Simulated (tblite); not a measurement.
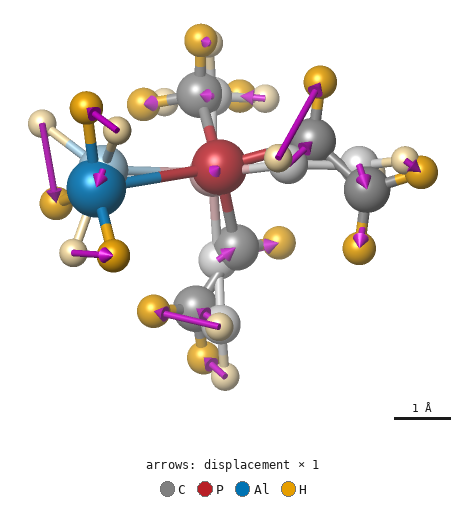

This is a relaxation of C5H12AlP. The starting structure is drawn faded, the final one solid; purple arrows show the displacements, at their true length. The two geometries are superimposed by the best rigid fit.

A ball-and-stick model, seen at a tilt.

Level of theory: GFN2-xTB geometry optimisation, gas phase in tblite 0.8.0. 

**Atoms of which element are displaced furthest, and by how much?**

Hydrogen: up to 1.99 Å, against 0.70 Å for carbon.

**What did the optimiser do to the structure, and how much energy did it gain?**

An H atom moves most after the best rigid fit: 1.99 Å. Largest moves by element: H 1.99 Å, C 0.70 Å, Al 0.38 Å, P 0.31 Å. Near-neighbour distances that change, for instance: Al–P 2.294 → 2.487 Å, C–P 1.779 → 1.812 Å, C–H 1.120 → 1.089 Å, Al–H 1.598 → 1.571 Å. Bond angles that change, for instance: C–P–Al 109.0° → 137.5°, P–Al–H 109.1° → 92.9°, P–Al–H 109.2° → 97.8°. Among other motions, groups turn about C–P by about 80°, Al–P by about 40°. After 261 geometry steps the energy has fallen by 0.859 eV.

The GFN2-xTB geometry optimisation behind this (19 atoms in its input) took 2.1 s of wall time on one thread of Arm Neoverse V1, with a peak memory of 0.18 GiB. The host was shared, so the time is rough.
